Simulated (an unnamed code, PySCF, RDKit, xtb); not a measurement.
**C5H3F3O: which of the isomers drawn lies lowest?**

Which of a sample of isomers of C5H3F3O is the most stable in the gas at 298.15 K, and what are its properties? The sample is small against all isomers, and the most stable one of this formula need not be in it.

Plan: many cheap relaxations first (GFN2-xTB), then density-functional screening, relaxation at PBE-D3(BJ)/def2-SVP, vibrations (at GFN2-xTB) and a final energy. The numbers are computed, not measured.

## (1) Drawing up candidates

Isomers were taken from a list of plausible structures; this is a sample, not all of them. That gives 14 candidates.

```
label                  SMILES     spin
 c113       O=CC1=C(F)CC1(F)F  singlet
 c192     O=C1C=C(C(F)(F)F)C1  singlet
 c224       C=C1C=C1OC(F)(F)F  singlet
 c262       C#C/C=C/OC(F)(F)F  singlet
 c301  O=CC1=C[C@@H]1C(F)(F)F  singlet
 c312     O=C1CC(F)(F)/C1=C/F  singlet
 c385         FC1=COC=C(F)C1F  singlet
 c575         Fc1ccc(C(F)F)o1  singlet
 c748       CC#CC(=O)C(F)(F)F  singlet
 c800       C#CCC(=O)C(F)(F)F  singlet
 c844         FC(F)(F)c1ccoc1  singlet
 c862  O=C1C=C[C@@H]1C(F)(F)F  singlet
 c932     O=CC1=C(C(F)(F)F)C1  singlet
 c958       C#CC(=O)C(F)(F)CF  singlet
```

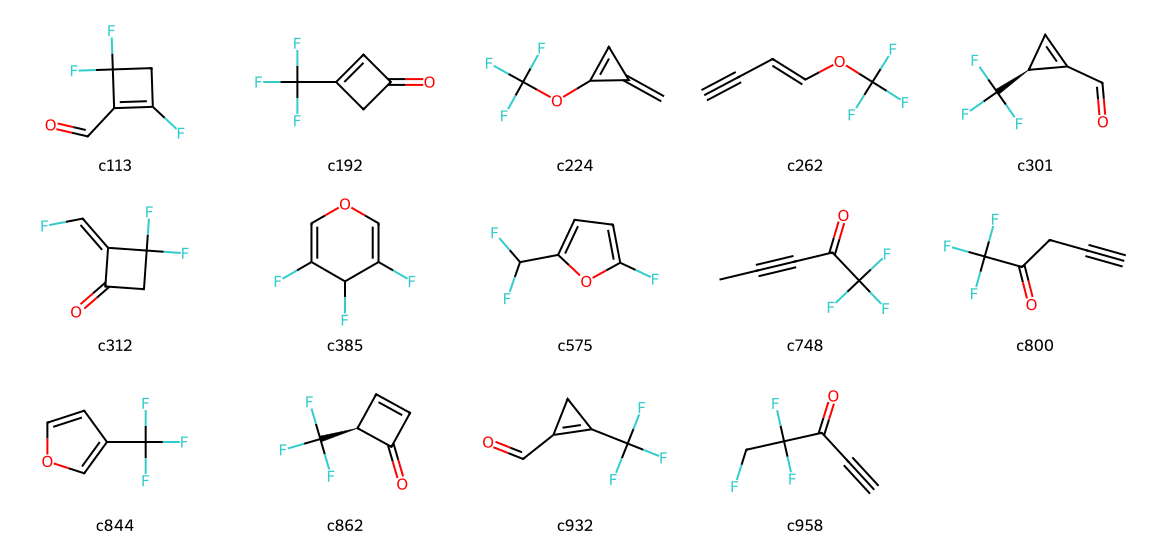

Structural formulas of the candidates.

Candidates are built by distance geometry, with a force field where one applies, in up to four conformers (letters a to d).

## (2) Cheap relaxation of all starts

All 22 starts are relaxed the same way. One of them, c262a (taken from a list of plausible isomers, embedded by distance geometry and MMFF94), in full:

start.xyz

```xyz
12
c262a
C     -1.680497    -1.313436     2.808132
C     -1.007440    -0.800576     2.016464
C     -0.119196    -0.140082     1.041695
C     -0.103928    -0.487437    -0.198223
C      1.526459     1.042613    -0.994534
F      2.152199     1.406817    -2.122683
F      0.870327     2.105050    -0.562405
F      2.440947     0.679845    -0.078271
O      0.638644    -0.028208    -1.248254
H     -2.351046    -1.833009     3.499052
H      0.530421     0.673771     1.447017
H     -0.739886    -1.318414    -0.578508
```

The run is started by

```
$ xtb start.xyz --gfn 2 --opt
```

Output, cut to the lines that bear on the results:

```text
* xtb version 6.7.1
[...]
          :  # basis functions                  39          :
[...]
          :  # electrons                        50          :
[...]
          :  Hamiltonian                  GFN2-xTB          :
[...]
          :  net charge                          0          :
          :  unpaired electrons                  0          :
[...]
   *** convergence criteria satisfied after 11 iterations ***
[...]
   *** GEOMETRY OPTIMIZATION CONVERGED AFTER 10 ITERATIONS ***
[...]
   *** convergence criteria satisfied after 3 iterations ***
[...]
         ::                     SUMMARY                     ::
         :::::::::::::::::::::::::::::::::::::::::::::::::::::
         :: total energy             -30.422468226970 Eh    ::
         :: gradient norm              0.000581730103 Eh/a0 ::
         :: HOMO-LUMO gap              4.109506862349 eV    ::
         ::.................................................::
         :: SCC energy               -30.727870670177 Eh    ::
         :: -> isotropic ES            0.062988270123 Eh    ::
         :: -> anisotropic ES         -0.003600596456 Eh    ::
         :: -> anisotropic XC         -0.011188533326 Eh    ::
         :: -> dispersion             -0.007512078568 Eh    ::
         :: repulsion energy           0.305402443208 Eh    ::
         :: add. restraining           0.000000000000 Eh    ::
         :: total charge              -0.000000000000 e     ::
         :::::::::::::::::::::::::::::::::::::::::::::::::::::
[...]
        25        2.0000           -0.4185333             -11.3889 (HOMO)
        26                         -0.2675117              -7.2794 (LUMO)
[...]
          | TOTAL ENERGY              -30.422468226970 Eh   |
          | GRADIENT NORM               0.000581730103 Eh/α |
          | HOMO-LUMO GAP               4.109506862349 eV   |
           -------------------------------------------------
[...]
```

## (3) What the search left

22 of the 22 relaxations converged; 1 ended on a minimum already found. 21 distinct structures remain:

```
label  start            SMILES after     spin  energy (kcal/mol)
c844a  drawn         FC(F)(F)c1ccoc1  singlet                0.0
c575a  drawn         Fc1ccc(C(F)F)o1  singlet                7.0
c385a  drawn         FC1=COC=C(F)C1F  singlet               24.3
c312a  drawn     O=C1CC(F)(F)/C1=C/F  singlet               33.2
c862a  drawn  O=C1C=C[C@@H]1C(F)(F)F  singlet               37.6
c192a  drawn     O=C1C=C(C(F)(F)F)C1  singlet               38.1
c113b  drawn       O=CC1=C(F)CC1(F)F  singlet               43.8
c113a  drawn       O=CC1=C(F)CC1(F)F  singlet               44.4
c262a  drawn       C#C/C=C/OC(F)(F)F  singlet               45.5
c262b  drawn       C#C/C=C/OC(F)(F)F  singlet               46.2
c748a  drawn       CC#CC(=O)C(F)(F)F  singlet               48.5
c800a  drawn       C#CCC(=O)C(F)(F)F  singlet               56.5
c958b  drawn       C#CC(=O)C(F)(F)CF  singlet               63.3
c958c  drawn       C#CC(=O)C(F)(F)CF  singlet               64.3
c958a  drawn       C#CC(=O)C(F)(F)CF  singlet               64.6
c224b  drawn       C=C1C=C1OC(F)(F)F  singlet               65.8
c301b  drawn  O=CC1=C[C@@H]1C(F)(F)F  singlet               66.0
c224c  drawn       C=C1C=C1OC(F)(F)F  singlet               66.0
c301a  drawn  O=CC1=C[C@@H]1C(F)(F)F  singlet               66.3
c932a  drawn     O=CC1=C(C(F)(F)F)C1  singlet               70.7
c932b  drawn     O=CC1=C(C(F)(F)F)C1  singlet               71.3
```

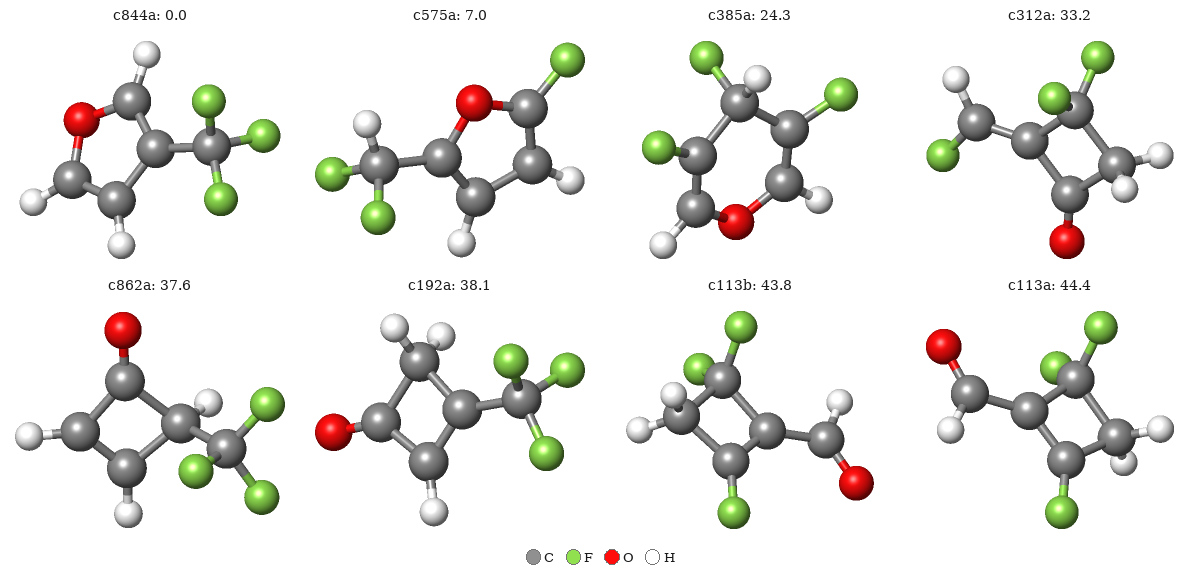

The 8 lowest minima that did not fall apart, with their GFN2-xTB energies in kcal/mol.

## (4) Single points on the low minima

A choice of the minima (the low ones first, few conformers of a pattern, up to a cap) and the lowest that fell apart get a single point at r2SCAN-D4/def2-SVP on the tight-binding geometry, and one at HF/STO-3G for comparison. The lowest singlets are also tried as triplets at the same geometry (label ending in t). The first, c844a:

input.yaml

```yaml
crystal:
  periodic: [false, false, false]
  atoms:
    - {symbol: C, position_ang: [-1.256336, -0.495998, 1.174623]}
    - {symbol: C, position_ang: [-0.024601, -0.001680, 0.505535]}
    - {symbol: C, position_ang: [1.200680, -0.700223, 0.336711]}
    - {symbol: C, position_ang: [2.015820, 0.164040, -0.324765]}
    - {symbol: C, position_ang: [0.154526, 1.226884, -0.068868]}
    - {symbol: F, position_ang: [-1.561721, 0.213362, 2.278324]}
    - {symbol: F, position_ang: [-1.153514, -1.773700, 1.559489]}
    - {symbol: F, position_ang: [-2.338936, -0.418668, 0.378063]}
    - {symbol: O, position_ang: [1.384516, 1.322245, -0.568250]}
    - {symbol: H, position_ang: [1.417409, -1.694481, 0.666219]}
    - {symbol: H, position_ang: [3.027546, 0.069988, -0.664295]}
    - {symbol: H, position_ang: [-0.505640, 2.065105, -0.169760]}
basis:
  gaussian:
    orbitals: def2-SVP
magnetization:
  spin_polarized: false
hamiltonian:
  xc: r2scan
  dispersion: d4
scf:
  lower_state_search: off
```

The run is started by

```
$ dft run input.yaml --threads 4 --pin off --max-ram 7830MiB --events-out events.jsonl --progress --plain --runs-dir runs
```

Output, cut to the lines that bear on the results:

```text
Warning: RAYON_NUM_THREADS=4 ignored (pool sized by the plan → 4); use --threads N
Functional definition: r2SCAN
  name "r2SCAN"
[...]
1551 factors; their error is unknown
[...]
mean field -15411.84000698 eV, -566.3746737360 hartree, gradient 6.1e-6 eV, S^2 0.000000; 0 other end points of the search recorded, 0 dependent functions left out
reference -15411.84001428 eV, -566.3746740045 hartree; 34, 34 occupied and 107, 107 virtual orbitals, 1551 factors
Total energy: -15411.91732671 eV, -566.3775151838 hartree
Checks for a lower state left out: stability, starts, cluster_reference, orbital_swaps, neighbouring_geometries, increment
```

Wall time 1.9 s (4 threads of Arm Neoverse V1, shared host); peak memory 0.19 GiB.

Relative energies in kcal/mol, each column from its lowest structure that stays in one piece:

```
 label               SMILES     spin  GFN2-xTB  HF/STO-3G  r2SCAN-D4/def2-SVP
 c844a      FC(F)(F)c1ccoc1  singlet       0.0        0.0                 0.0
 c575a      Fc1ccc(C(F)F)o1  singlet       7.0        6.1                16.0
 c312a  O=C1CC(F)(F)/C1=C/F  singlet      33.2       30.5                31.5
 c385a      FC1=COC=C(F)C1F  singlet      24.3       29.9                37.6
c844at      FC(F)(F)c1ccoc1  triplet         –          –                91.9
c312at  O=C1CC(F)(F)/C1=C/F  triplet         –          –                98.2
c575at      Fc1ccc(C(F)F)o1  triplet         –          –               103.7
```

## (5) Relaxing the best candidates

3 candidates are relaxed at PBE-D3(BJ)/def2-SVP (chosen among the lowest in one piece). The first, c844a:

input.yaml

```yaml
crystal:
  periodic: [false, false, false]
  atoms:
    - symbol: C
      position_ang: [-1.256336, -0.495998, 1.174623]
    - symbol: C
      position_ang: [-0.024601, -0.001680, 0.505535]
    - symbol: C
      position_ang: [1.200680, -0.700223, 0.336711]
    - symbol: C
      position_ang: [2.015820, 0.164040, -0.324765]
    - symbol: C
      position_ang: [0.154526, 1.226884, -0.068868]
    - symbol: F
      position_ang: [-1.561721, 0.213362, 2.278324]
    - symbol: F
      position_ang: [-1.153514, -1.773700, 1.559489]
    - symbol: F
      position_ang: [-2.338936, -0.418668, 0.378063]
    - symbol: O
      position_ang: [1.384516, 1.322245, -0.568250]
    - symbol: H
      position_ang: [1.417409, -1.694481, 0.666219]
    - symbol: H
      position_ang: [3.027546, 0.069988, -0.664295]
    - symbol: H
      position_ang: [-0.505640, 2.065105, -0.169760]
basis:
  gaussian:
    orbitals: def2-SVP
hamiltonian:
  xc: {name: PBE}
  dispersion: d3bj
scf:
  lower_state_search: off
relax:
  f_tol: 0.006
```

The run is started by

```
$ dft run input.yaml --threads 4 --pin off --max-ram 7830MiB --events-out events.jsonl --progress --plain --runs-dir runs
```

Output, cut to the lines that bear on the results:

```text
Warning: RAYON_NUM_THREADS=4 ignored (pool sized by the plan → 4); use --threads N
[...]
Functional definition: PBE
  name "PBE"
[...]
1551 factors; their error is unknown
[...]
mean field -15403.19917510 eV, -566.0571290217 hartree, gradient 2.8e-6 eV, S^2 0.000000; 0 other end points of the search recorded, 0 dependent functions left out
[...]
reference -15403.19920242 eV, -566.0571300257 hartree; 34, 34 occupied and 107, 107 virtual orbitals, 1551 factors
[...]
Atom 8 at     1.325525     1.222751    -0.775613 Å, force     0.002917     0.001719     0.001934 eV/Å
Atom 9 at     1.572904    -1.488066     1.105261 Å, force    -0.000676     0.000317     0.000684 eV/Å
Atom 10 at     3.115059     0.171705    -0.524058 Å, force    -0.000561     0.001119    -0.001029 eV/Å
Atom 11 at    -0.670605     1.841677    -0.657068 Å, force     0.001681    -0.000199    -0.000387 eV/Å
Dipole moment:     0.375476     0.095024    -0.174569 e Å
Checks for a lower state left out: stability, starts, cluster_reference, orbital_swaps, neighbouring_geometries, increment
```

Wall time 32 s (4 threads of Arm Neoverse V1, shared host); peak memory 0.19 GiB.

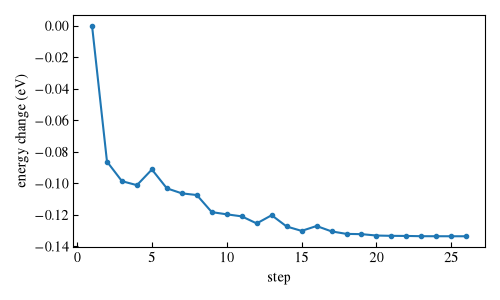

Energy along the run, all evaluated steps.

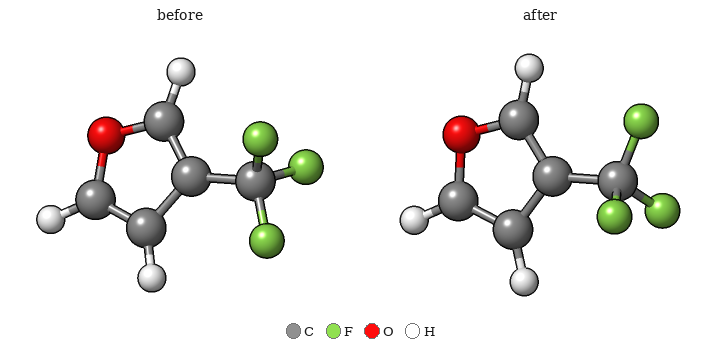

Before and after, at one scale.

After the run. Bond lengths: C1–C2 1.493 Å, C2–C3 1.438 Å, C3–C4 1.372 Å, C2–C5 1.377 Å, C1–F6 1.356 Å, C1–F7 1.356 Å, C1–F8 1.355 Å, C4–O9 1.366 Å, C5–O9 1.357 Å, C3–H10 1.095 Å, C4–H11 1.094 Å, C5–H12 1.094 Å. Some angles: C1–C2–C3 127.0°, C1–C2–C5 126.5°, C3–C2–C5 106.5°, C2–C1–F6 111.7°, C2–C1–F7 111.7°, C2–C1–F8 111.3°, F6–C1–F7 106.7°, F6–C1–F8 107.6°, F7–C1–F8 107.6°, C2–C3–C4 105.5°.

## (6) Ranking at PBE-D3(BJ)/def2-SVP

```
label     spin  r2SCAN-D4/def2-SVP (kcal/mol)  PBE-D3(BJ)/def2-SVP, relaxed (kcal/mol)  time
c844a  singlet                            0.0                                      0.0  32 s
c575a  singlet                           16.0                                     14.8  28 s
c312a  singlet                           31.5                                     29.5  11 s
```

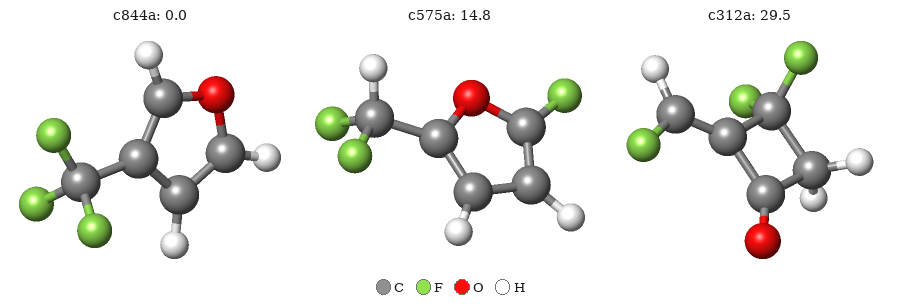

The relaxed structures, with energies at PBE-D3(BJ)/def2-SVP in kcal/mol.

## (7) Vibrations and thermal terms

The lowest few in one piece go on as finalists. In this search the thermal terms come from GFN2-xTB at its own nearest minimum. The first, c844a:

start.xyz

```xyz
12
c844a
C     -1.273208    -0.491601     1.193425
C     -0.043842    -0.008297     0.497698
C      1.268187    -0.595472     0.549179
C      2.057240     0.198527    -0.244607
C      0.053338     1.092872    -0.322563
F     -1.111194    -0.512991     2.539804
F     -1.595779    -1.755099     0.820573
F     -2.337876     0.300869     0.920996
O      1.325525     1.222751    -0.775613
H      1.572904    -1.488066     1.105261
H      3.115059     0.171705    -0.524058
H     -0.670605     1.841677    -0.657068
```

The run is started by

```
$ xtb start.xyz --gfn 2 --ohess tight
```

Output, cut to the lines that bear on the results:

```text
[...]
         ::                     SUMMARY                     ::
         :::::::::::::::::::::::::::::::::::::::::::::::::::::
         :: total energy             -30.495186936859 Eh    ::
         :: gradient norm              0.000335464625 Eh/a0 ::
         :: HOMO-LUMO gap              4.947889017788 eV    ::
         ::.................................................::
         :: SCC energy               -30.736242367249 Eh    ::
         :: -> isotropic ES            0.048448872287 Eh    ::
         :: -> anisotropic ES          0.000565144040 Eh    ::
         :: -> anisotropic XC         -0.015352937292 Eh    ::
         :: -> dispersion             -0.008258018374 Eh    ::
         :: repulsion energy           0.241055430390 Eh    ::
         :: add. restraining           0.000000000000 Eh    ::
         :: total charge               0.000000000000 e     ::
         :::::::::::::::::::::::::::::::::::::::::::::::::::::
[...]
          | TOTAL ENERGY              -30.495186936861 Eh   |
          | TOTAL ENTHALPY            -30.414902795079 Eh   |
          | TOTAL FREE ENERGY         -30.456044732508 Eh   |
          | GRADIENT NORM               0.000335468620 Eh/α |
[...]
```

## (8) Thermal terms of the finalists

As xtb prints them, at 298.15 K, with its own treatment of low modes:

```
label               SMILES     spin  lowest mode (cm⁻¹)  zero-point (kcal/mol)  G − E (kcal/mol)
c844a      FC(F)(F)c1ccoc1  singlet                  16                   45.1              24.6
c575a      Fc1ccc(C(F)F)o1  singlet                  31                   45.2              24.6
c312a  O=C1CC(F)(F)/C1=C/F  singlet                  56                   43.9              23.0
```

## (9) The final energy

Each finalist gets a single point at CCSD(T)/def2-SVP + MP2/def2-TZVPP - MP2/def2-SVP.

c844a, CCSD(T)/def2-SVP:

input.yaml

```yaml
basis:
  gaussian:
    orbitals: def2-SVP
crystal:
  periodic: [false, false, false]
  atoms:
    - symbol: C
      position_ang: [-1.273208, -0.491601, 1.193425]
    - symbol: C
      position_ang: [-0.043842, -0.008297, 0.497698]
    - symbol: C
      position_ang: [1.268187, -0.595472, 0.549179]
    - symbol: C
      position_ang: [2.057240, 0.198527, -0.244607]
    - symbol: C
      position_ang: [0.053338, 1.092872, -0.322563]
    - symbol: F
      position_ang: [-1.111194, -0.512991, 2.539804]
    - symbol: F
      position_ang: [-1.595779, -1.755099, 0.820573]
    - symbol: F
      position_ang: [-2.337876, 0.300869, 0.920996]
    - symbol: O
      position_ang: [1.325525, 1.222751, -0.775613]
    - symbol: H
      position_ang: [1.572904, -1.488066, 1.105261]
    - symbol: H
      position_ang: [3.115059, 0.171705, -0.524058]
    - symbol: H
      position_ang: [-0.670605, 1.841677, -0.657068]
correlation:
  method: ccsd_t
  frozen_orbitals: {O: 1, F: 1, C: 1, H: 0}
```

The run is started by

```
$ dft run input.yaml --threads 4 --pin off --max-ram 7830MiB --events-out events.jsonl --progress --plain --runs-dir runs
```

Output, cut to the lines that bear on the results:

```text
Warning: RAYON_NUM_THREADS=4 ignored (pool sized by the plan → 4); use --threads N
Functional definition: HF
  name "HF"
[...]
1407 factors; integrals over basis functions are off by at most 1.2e-3 eV
[...]
mean field -15341.77938360 eV, -563.7999933159 hartree, gradient 2.3e-6 eV, S^2 0.000000; 0 other end points of the search recorded, 0 dependent functions left out; unrestricted orbitals would lower it
9 core orbitals not correlated: weight in the atoms' cores, before any rotation towards them, 1.000 or more for the frozen orbitals, at most 0.000 for the correlated occupied ones
reference -15341.77938360 eV, -563.7999933159 hartree; 25, 25 occupied and 107, 107 virtual orbitals, 1407 factors
second order -37.49806930 eV of doubles, -0.00000000 eV of singles
cycle   1  -37.22232437 eV  change    2.8e-1 eV  update   1.4e-1
[...]
cycle  10  -38.33570174 eV  change   -3.7e-5 eV  update   1.8e-5
perturbative correction -1.20707584 eV, -0.0443592189 hartree
Total energy: -15381.32216118 eV, -565.2531635889 hartree
```

Wall time 44 s (4 threads of Arm Neoverse V1, shared host); peak memory 1.3 GiB.

## (10) c844a at MP2/def2-TZVPP

Edit input.yaml of step 9 so:

```diff
@@ -1,4 +1,3 @@
 basis:
-  gaussian:
-    orbitals: def2-SVP
+  gaussian: {orbitals: def2-TZVPP}
 crystal:
@@ -30,4 +29,2 @@
       position_ang: [-0.670605, 1.841677, -0.657068]
-correlation:
-  method: ccsd_t
-  frozen_orbitals: {O: 1, F: 1, C: 1, H: 0}
+correlation: {method: mp2, frozen_orbitals: {O: 1, F: 1, C: 1, H: 0}}
```

The run is started by

```
$ dft run input.yaml --threads 4 --pin off --max-ram 7830MiB --events-out events.jsonl --progress --plain --runs-dir runs
```

Output, cut to the lines that bear on the results:

```text
Warning: RAYON_NUM_THREADS=4 ignored (pool sized by the plan → 4); use --threads N
[... 2 set-up lines as earlier in the session ...]
[...]
2060 factors; integrals over basis functions are off by at most 9.8e-4 eV
[...]
mean field -15360.17258246 eV, -564.4759309064 hartree, gradient 9.0e-6 eV, S^2 0.000000; 0 other end points of the search recorded, 0 dependent functions left out; unrestricted orbitals would lower it
[...]
9 core orbitals not correlated: weight in the atoms' cores, before any rotation towards them, 1.000 or more for the frozen orbitals, at most 0.000 for the correlated occupied ones
reference -15360.17258246 eV, -564.4759309064 hartree; 25, 25 occupied and 287, 287 virtual orbitals, 2060 factors
second order -47.79063053 eV of doubles, -0.00000000 eV of singles
Total energy: -15407.96321299 eV, -566.2322041849 hartree
```

Run time: 10 s. Hardware: 4 threads of Arm Neoverse V1, shared host; peak memory 1.1 GiB.

## (11) c575a at CCSD(T)/def2-SVP

input.yaml

```yaml
crystal:
  periodic: [false, false, false]
  atoms:
    - {symbol: C, position_ang: [-2.294346, -2.153108, 1.015330]}
    - {symbol: C, position_ang: [-2.186903, -0.788616, 0.909364]}
    - {symbol: C, position_ang: [-0.909965, -0.574805, 0.284400]}
    - {symbol: C, position_ang: [-0.361752, -1.816831, 0.071093]}
    - {symbol: C, position_ang: [0.902233, -2.274708, -0.573232]}
    - {symbol: F, position_ang: [-3.235240, -2.930509, 1.507079]}
    - {symbol: F, position_ang: [0.667491, -2.772901, -1.832175]}
    - {symbol: F, position_ang: [1.741795, -1.204999, -0.693766]}
    - {symbol: O, position_ang: [-1.217487, -2.797915, 0.524485]}
    - {symbol: H, position_ang: [-2.920483, -0.047286, 1.238901]}
    - {symbol: H, position_ang: [-0.445109, 0.382108, 0.025742]}
    - {symbol: H, position_ang: [1.411948, -3.078666, 0.007892]}
basis:
  gaussian:
    orbitals: def2-SVP
correlation:
  method: ccsd_t
  frozen_orbitals: {O: 1, F: 1, C: 1, H: 0}
```

The run is started by

```
$ dft run input.yaml --threads 4 --pin off --max-ram 7830MiB --events-out events.jsonl --progress --plain --runs-dir runs
```

Output, cut to the lines that bear on the results:

```text
Warning: RAYON_NUM_THREADS=4 ignored (pool sized by the plan → 4); use --threads N
[... 2 set-up lines as earlier in the session ...]
[...]
1405 factors; integrals over basis functions are off by at most 1.4e-3 eV
[...]
mean field -15341.07522124 eV, -563.7741158264 hartree, gradient 1.1e-6 eV, S^2 0.000000; 0 other end points of the search recorded, 0 dependent functions left out; unrestricted orbitals would lower it
9 core orbitals not correlated: weight in the atoms' cores, before any rotation towards them, 1.000 or more for the frozen orbitals, at most 0.000 for the correlated occupied ones
reference -15341.07522124 eV, -563.7741158264 hartree; 25, 25 occupied and 107, 107 virtual orbitals, 1405 factors
second order -37.42226498 eV of doubles, -0.00000000 eV of singles
cycle   1  -37.18752961 eV  change    2.3e-1 eV  update   1.4e-1
[...]
cycle  10  -38.29758235 eV  change   -4.7e-5 eV  update   1.7e-5
perturbative correction -1.19740087 eV, -0.0440036702 hartree
Total energy: -15380.57020446 eV, -565.2255296892 hartree
```

Run time: 44 s. Hardware: 4 threads of Arm Neoverse V1, shared host; peak memory 1.3 GiB.

For c844a, c575a, c312a the log finds that unrestricted Hartree-Fock orbitals lie lower, a sign to watch the closed-shell reference there.

[end of part 1 of 2]
